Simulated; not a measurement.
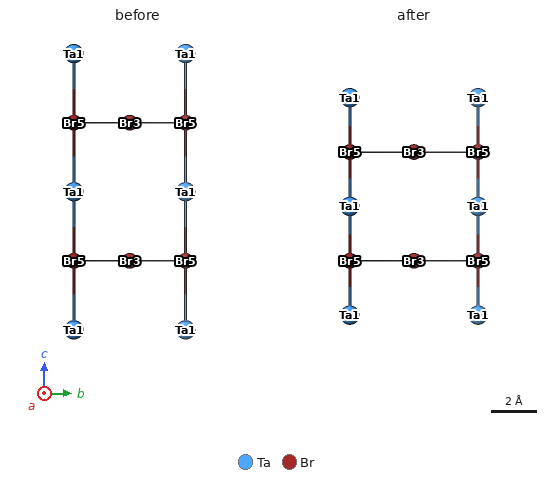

The structure of solid TaBr₄ (a generated structure, set up in P6/mmm) (coarse preliminary run) before (left) and after (right) a relaxation, at one scale.

A ball-and-stick model of the cell of the calculation, seen along the a axis.

These are results of DFT PBE, scalar-relativistic, plane waves, PAW, not measurements. Settings: plane-wave cutoff 420 eV; k-point mesh 3 × 3 × 4; occupations gaussian; smearing width 0.1 eV; collinear spin; cell and atoms relaxed; force threshold 0.04 eV/Å; at most 70 steps.

Q: What changed between the two?

A: The atoms keep their places relative to the cell (all moves are under 0.005 Å). The volume changes by +3.6 %, with a = b 5.766 → 6.616 Å (+14.7 %), c 6.172 → 4.859 Å (−21.3 %). Near-neighbour distances that change, for instance: Br–Ta 3.086 → 2.430 Å, Br–Br 2.883 → 3.308 Å. The space group stays P6/mmm (No. 191). The energy falls by 696 meV per atom in 6 accepted moves (8 points after the start). All forces vanish by symmetry, so only the cell relaxes. Pressure: 4.59 GPa at the start and 0.08 GPa at the end. The line search rejected the trial step at point 6 of the run, counted from 0. The SCF was repeated once at an unchanged geometry on a basis and grid sized afresh for the cell, which shifted the energy by 2.2 meV per atom at most.

Cost: the PBE cell relaxation behind this (5 atoms in its input) needed 59 s of wall time on one thread of Arm Neoverse V2, with a peak memory of 0.46 GiB. Launch command: `dft run input.yaml --threads 1 --pin off --max-ram 2048MiB --backend cpu --events-out ev --progress --plain --runs-dir out`. The host was shared with other jobs. The program was a development build.
